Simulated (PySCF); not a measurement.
# C3H9BS: NMR shielding calculation

- system: C3H9BS, SMILES CB(C)CS
- method: GIAO PBE0/def2-SVPD NMR shielding, non-relativistic, gas phase (PySCF 2.14.0)

The geometry comes from this level: GFN2-xTB. It belongs to a series of runs on one base structure; here: PBE0/def2-SVPD; grid level 4. Figures and captions count atoms from 1; the log counts them from 0 in places.

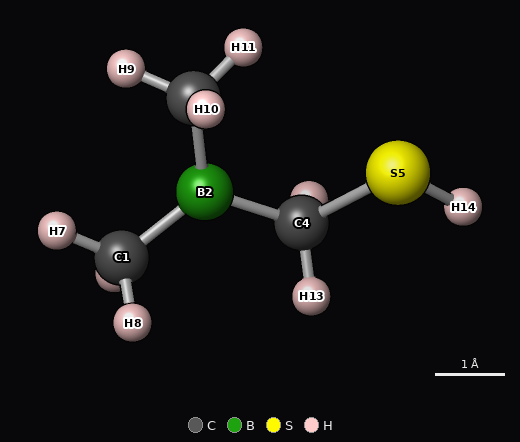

Fig. 1: The structure as given in the input (ball-and-stick view, seen at a tilt; atoms are numbered from 1 in the order of the input).

**Input file**
```
{"job": {"kind": "nmr", "xc": "PBE0", "basis": "def2-SVPD", "pop": false, "grid": 4}, "charge": 0, "multiplicity": 1}
C     -1.398007    -1.171071     0.089435
B     -0.330578    -0.024780     0.266771
C     -0.737156     1.448032     0.621866
C      1.196796    -0.403940     0.070900
S      2.368579     0.696888     0.976066
H     -1.304923    -1.646442    -0.886571
H     -2.425362    -0.833222     0.195465
H     -1.235745    -1.963251     0.819690
H     -1.738776     1.720533     0.298206
H     -0.720934     1.550979     1.708577
H     -0.036732     2.190035     0.244415
H      1.444700    -0.297844    -0.987974
H      1.434451    -1.426544     0.364304
H      3.483009     0.160154     0.476709
```

The first line tells a small driver script what to run in PySCF; the rest is the geometry in Å.

Machine: 1 CPU thread, shared host.

Launched with:
```bash
OMP_NUM_THREADS=1 python <driver script> task.json out
```

**What the program printed**
```
coarse grid: 11552 points
cycle   1  E = -542.1383306615  dE =  1.821e-01  |g| = 4.354e-01  |ddm| = 4.847e+00
cycle   2  E = -542.1325971521  dE =  5.734e-03  |g| = 4.625e-01  |ddm| = 1.176e+00
cycle   3  E = -542.1915461720  dE = -5.895e-02  |g| = 3.460e-02  |ddm| = 5.581e-01
cycle   4  E = -542.1918356842  dE = -2.895e-04  |g| = 1.852e-02  |ddm| = 8.612e-02
cycle   5  E = -542.1919326258  dE = -9.694e-05  |g| = 4.971e-03  |ddm| = 3.073e-02
cycle   6  E = -542.1919389535  dE = -6.328e-06  |g| = 6.765e-04  |ddm| = 7.384e-03
final grid: 283992 points
cycle   7  E = -542.2471570306  dE = -2.658e-05  |g| = 8.193e-03  |ddm| = 8.789e-02
cycle   8  E = -542.2471502018  dE =  6.829e-06  |g| = 9.528e-03  |ddm| = 2.240e-02
cycle   9  E = -542.2471747530  dE = -2.455e-05  |g| = 7.265e-04  |ddm| = 1.201e-02
cycle  10  E = -542.2471749107  dE = -1.577e-07  |g| = 1.237e-04  |ddm| = 1.208e-03
cycle  11  E = -542.2471749144  dE = -3.687e-09  |g| = 3.470e-05  |ddm| = 2.234e-04
cycle  12  E = -542.2471749147  dE = -3.662e-10  |g| = 7.652e-06  |ddm| = 7.291e-05
```

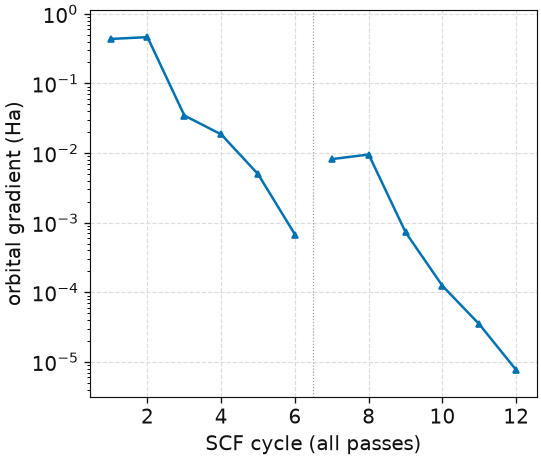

Fig. 2: Convergence of the self-consistent field: orbital gradient against the SCF cycle. The dotted line marks the change from a coarse to the final integration grid. The first 6 cycles use a coarse grid, the final grid takes over at cycle 7, and the field converges after 12 cycles in all.

```
converged SCF energy = -542.2471749147

GIAO shielding tensors (ppm)
atom      isotropic    diamagn.    paramagn.     s11        s22        s33       span
  0 C      181.500     255.679     -74.179    162.795    186.526    195.179     32.384
  1 B       25.779     207.722    -181.943    -34.780    -13.373    125.490    160.269
  2 C      181.535     245.941     -64.406    163.331    183.839    197.437     34.105
  3 C      168.001     248.169     -80.168    156.199    169.069    178.735     22.536
  4 S      695.139    1052.201    -357.062    583.340    610.190    891.886    308.545
  5 H       31.029      30.671       0.358     27.200     30.033     35.853      8.653
  6 H       30.671      31.778      -1.107     26.854     29.808     35.350      8.496
  7 H       31.136      28.901       2.236     27.207     29.991     36.211      9.004
  8 H       30.725      31.340      -0.615     26.811     29.479     35.885      9.074
  9 H       31.322      28.420       2.902     26.894     30.785     36.286      9.392
 10 H       30.129      30.284      -0.154     25.084     31.425     33.880      8.795
 11 H       29.240      32.323      -3.083     22.720     29.115     35.884     13.164
 12 H       28.755      32.410      -3.655     21.967     28.758     35.540     13.573
 13 H       30.265      27.544       2.721     22.603     28.189     40.004     17.401
```

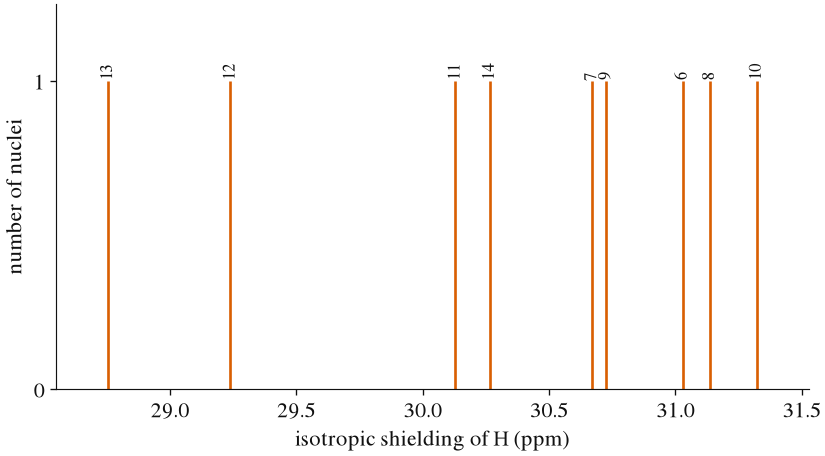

Fig. 3: Isotropic shieldings of the hydrogen nuclei in this fixed geometry, labelled by atom number; shielding grows to the right, so chemical shift grows to the left. The least shielded is H13 (28.8 ppm), the most shielded H10 (31.3 ppm).

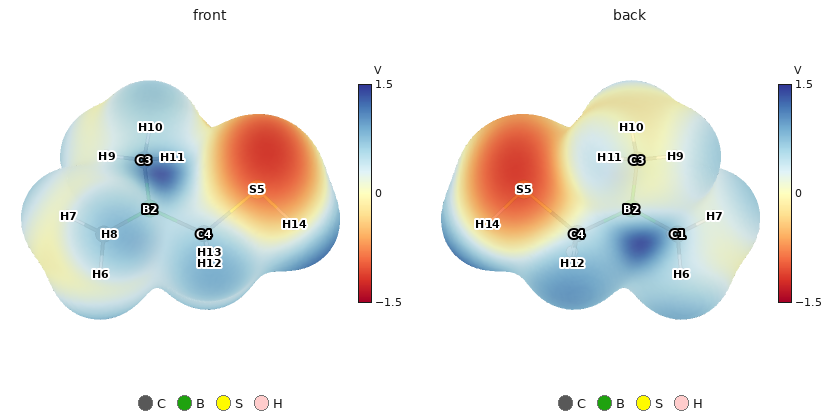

Fig. 4: The electrostatic potential painted on the density surface at 0.002 e/bohr³, seen at a tilt and from behind; the colour scale runs from red (negative) to blue (positive). A positive charge is drawn to the negative regions and a negative charge to the positive ones.

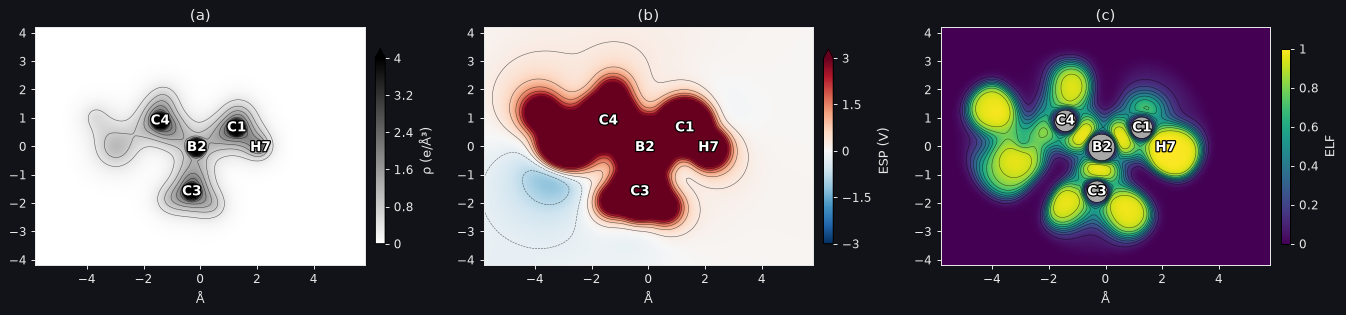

Fig. 5: (a) total electron density; (b) molecular electrostatic potential; (c) electron localisation function on the plane of atoms C1, B2 and C4. Grey discs, where drawn, cover atomic cores. Atoms in the plane: C, B and H. C–B (1.57 Å): ρ at the midpoint is about 1.4 e/Å³; the ELF peaks at about 1 between the atoms, which marks localised, shared-pair bonding. C–H (1.09 Å): ρ is about 1.9 e/Å³ halfway; the ELF climbs to about 1 towards the hydrogen, as it does in any bond to H (a covalent bond by its length).

**Summary**

```json
{"quantity": "outcome", "value": "converged"}
{"quantity": "total energy", "value": "−542.247175 hartree"}
{"quantity": "HOMO", "value": "−6.69 eV"}
{"quantity": "LUMO", "value": "−0.70 eV"}
{"quantity": "dipole moment", "value": "1.73 D"}
{"quantity": "isotropic shielding, C", "value": "168.0 to 181.5 ppm"}
{"quantity": "isotropic shielding, B", "value": "25.8 ppm"}
{"quantity": "isotropic shielding, S", "value": "695.1 ppm"}
{"quantity": "isotropic shielding, H", "value": "28.8 to 31.3 ppm"}
{"quantity": "wall time", "value": "39 s"}
{"quantity": "peak memory", "value": "0.74 GiB"}
```

**Remarks**

Settings chosen away from the usual ones: PBE0/def2-SVPD; grid level 4.

Hardware: one thread of Intel Xeon Platinum 8488C. The machine was shared with other jobs.
